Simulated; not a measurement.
A series of calculations on C$_{2}$H$_{10}$BNOSi

### Relaxation

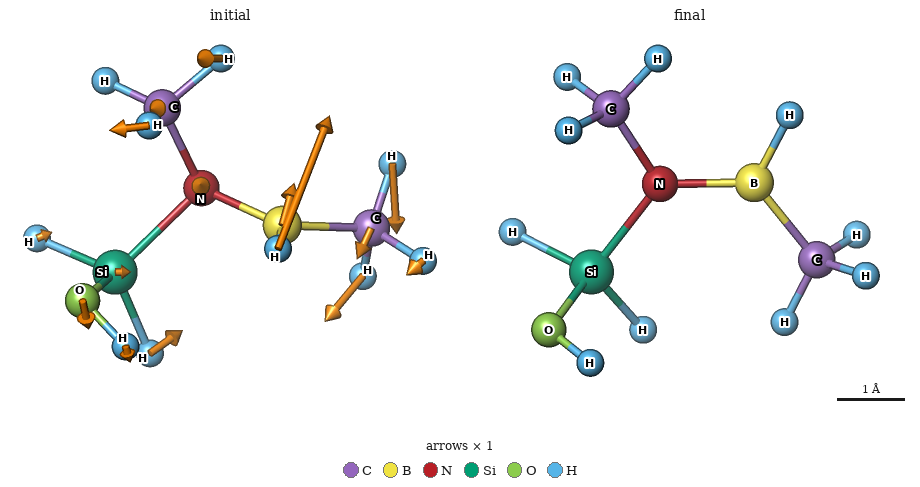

The structure of C₂H₁₀BNOSi before (left) and after (right) a relaxation, at one scale. The orange arrows give the displacements, at their true length.

The picture is a ball-and-stick view, seen face on.

The run was meant to prepare an end point of a later path (torsion) calculation, from a guessed geometry; whether the relaxed structure still is that end point isn't judged here.

Method: RKS PBE0-D4/def2-SVP.

Input file:
```yaml
crystal:
  periodic: [false, false, false]
  atoms:
    - { symbol: C, position_ang: [-1.9019, -0.7304, -1.2586] }
    - { symbol: B, position_ang: [-0.9962, -0.2518, -0.0854] }
    - { symbol: "N", position_ang: [0.4921, -0.3343, -0.2754] }
    - { symbol: C, position_ang: [1.1732, -1.2135, 0.7507] }
    - { symbol: Si, position_ang: [1.2093, 1.3156, -0.1051] }
    - { symbol: O, position_ang: [0.9326, 1.9348, 1.4991] }
    - { symbol: H, position_ang: [-1.7353, -1.7464, -1.5217] }
    - { symbol: H, position_ang: [-2.9699, -0.5456, -0.9668] }
    - { symbol: H, position_ang: [-1.7471, -0.0341, -2.1165] }
    - { symbol: H, position_ang: [-1.4567, 0.1273, 0.9601] }
    - { symbol: H, position_ang: [0.8731, -0.8684, 1.8094] }
    - { symbol: H, position_ang: [2.2197, -1.2842, 0.637] }
    - { symbol: H, position_ang: [0.646, -2.227, 0.6193] }
    - { symbol: H, position_ang: [0.5576, 2.2338, -1.0535] }
    - { symbol: H, position_ang: [2.6536, 1.264, -0.3379] }
    - { symbol: H, position_ang: [0.0272, 2.3376, 1.4896] }
basis:
  gaussian: { orbitals: def2-SVP }
hamiltonian:
  xc: pbe0
  dispersion: d4
relax:
  f_tol: 0.015
  max_steps: 40
output:
  orbitals: {}
```

Launched with:
```bash
dft run input.yaml --threads 2 --pin off --max-ram 3072MiB --backend cpu --events-out ev --progress --plain --runs-dir out
```

Summarise the run.

H10 moves most after the best rigid fit: 2.35 Å. By element the largest moves are H 2.35 Å, B 0.71 Å, O 0.58 Å, C 0.53 Å, N 0.49 Å, Si 0.25 Å. Near-neighbour distances that change, for instance: B2–N3 1.503 → 1.413 Å, Si5–O6 1.742 → 1.665 Å, N3–C4 1.513 → 1.461 Å, C4–H11 1.153 → 1.103 Å. Bond angles that change, for instance: B2–N3–Si5 109.3° → 125.9°, Si5–O6–H16 106.3° → 116.7°, B2–C1–H9 107.9° → 117.2°. Among other motions, groups turn about C1–B2 by about 55°, Si5–O6 by about 20°. The energy falls by 38.5 kcal/mol in 28 geometry steps. Largest force component: 4.7 eV/Å at the start, 0.014 eV/Å at the end.

### Relaxation

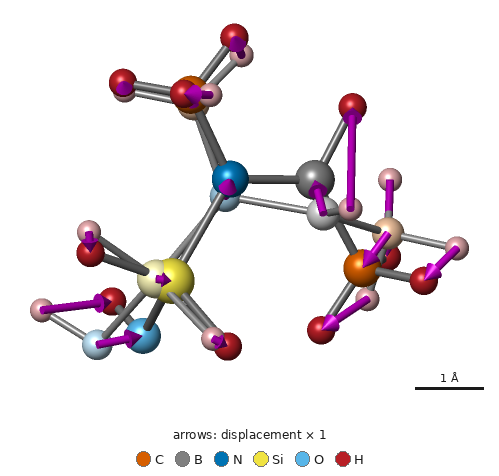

This is a relaxation of C$_{2}$H$_{10}$BNOSi. The starting structure is drawn faded, the final one solid; purple arrows show the displacements, at their true length. The two geometries are superimposed by the best rigid fit.

Style: ball-and-stick. Shown at a tilt.

The run was meant to prepare an end point of a later path (torsion) calculation, from a guessed geometry; whether the relaxed structure still is that end point isn't judged here.

All numbers below come from RKS PBE0-D4/def2-SVP.

Input file:
```yaml
crystal:
  periodic: [false, false, false]
  atoms:
    - { symbol: C, position_ang: [-1.9019, -0.7304, -1.2586] }
    - { symbol: B, position_ang: [-0.9962, -0.2518, -0.0854] }
    - { symbol: "N", position_ang: [0.4921, -0.3343, -0.2754] }
    - { symbol: C, position_ang: [1.1732, -1.2135, 0.7507] }
    - { symbol: Si, position_ang: [1.2093, 1.3156, -0.1051] }
    - { symbol: O, position_ang: [1.96758, 1.80426, -1.59495] }
    - { symbol: H, position_ang: [-1.7353, -1.7464, -1.5217] }
    - { symbol: H, position_ang: [-2.9699, -0.5456, -0.9668] }
    - { symbol: H, position_ang: [-1.7471, -0.0341, -2.1165] }
    - { symbol: H, position_ang: [-1.4567, 0.1273, 0.9601] }
    - { symbol: H, position_ang: [0.8731, -0.8684, 1.8094] }
    - { symbol: H, position_ang: [2.2197, -1.2842, 0.637] }
    - { symbol: H, position_ang: [0.646, -2.227, 0.6193] }
    - { symbol: H, position_ang: [2.25019, 1.29272, 0.93571] }
    - { symbol: H, position_ang: [0.16519, 2.28783, 0.22273] }
    - { symbol: H, position_ang: [2.87896, 1.41522, -1.58403] }
basis:
  gaussian: { orbitals: def2-SVP }
hamiltonian:
  xc: pbe0
  dispersion: d4
relax:
  f_tol: 0.015
  max_steps: 40
output:
  orbitals: {}
```

Run as
```bash
dft run input.yaml --threads 2 --pin off --max-ram 3072MiB --backend cpu --events-out ev --progress --plain --runs-dir out
```

### What happened in the run?

Over 23 accepted moves (26 points after the start) the energy falls by 41.6 kcal/mol. Largest force component: 4.7 eV/Å at the start, 0.0061 eV/Å at the end. The line search rejected the trial steps at points 14, 17, 20 of the run, counted from 0. The atom that moves furthest after the best rigid fit is H10 (2.32 Å). By element the largest moves are H 2.32 Å, O 0.74 Å, B 0.71 Å, C 0.66 Å, N 0.55 Å, Si 0.24 Å. Some distances before and after: B2–N3 1.503 → 1.414 Å, Si5–O6 1.742 → 1.662 Å, N3–C4 1.513 → 1.458 Å, C4–H11 1.153 → 1.103 Å. Among the angles between lasting bonds that change: B2–N3–Si5 109.3° → 120.8°, C4–N3–Si5 106.7° → 118.2°, Si5–O6–H16 106.3° → 116.9°. Among other motions, groups turn about C1–B2 by about 70°, Si5–O6 by about 35°.

### Path

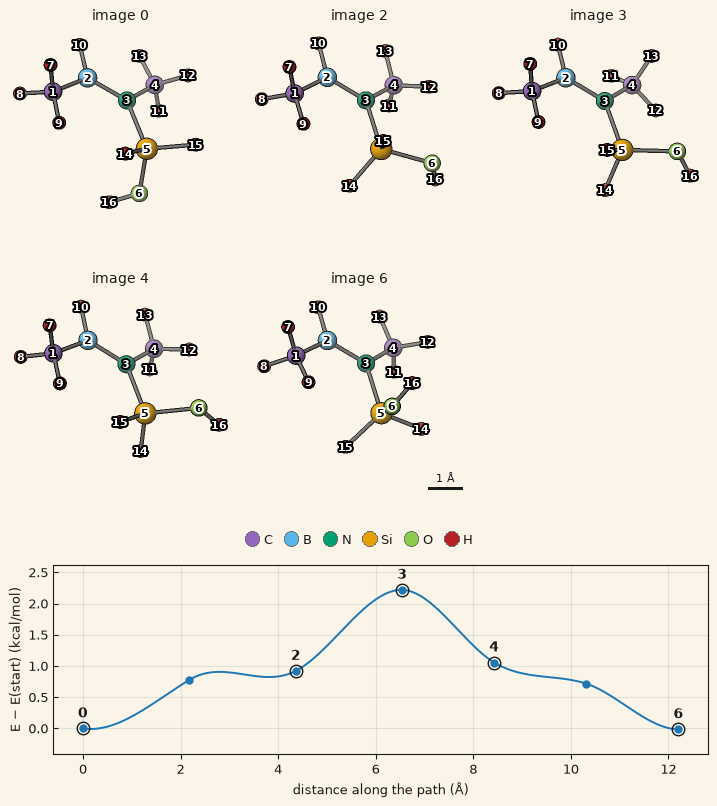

A search for the minimum-energy path of C₂H₁₀BNOSi by the nudged elastic band. Images are numbered from 0 (start) to 6 (end). The picture is a ball-and-stick view, seen at a tilt.

All numbers below come from RKS PBE0-D4/def2-SVP. Settings: 5 movable images; climbing image; force threshold 0.05 eV/Å; iteration limit 39; starting path through a guess of the saddle point.

Question: Describe the mechanism and the energy profile.

Answer: The motion is a rotation about the N3–Si5 bond by about 195°. No bond forms or breaks between the ends. Among the angles between lasting bonds that change up to the highest image: O6–Si5–H15 104.4° → 109.7°, O6–Si5–H14 111.8° → 107.9°. The two ends have nearly the same energy, and the highest point, image 3, lies 2.22 kcal/mol above the start. The band converged in 21 iterations. The largest component of the band force went from 190 to 0.048 eV/Å. The climbing image converged on the top of the path. Its vibrational analysis gives 2 imaginary modes over 30i cm⁻¹, so it isn't confirmed as a transition state.

Cost: 10 min on 2 threads of Intel(R) Xeon(R) Platinum 8259CL CPU @ 2.50GHz (Skylake/Cascade Lake) (shared host), peak memory 0.44 GiB.
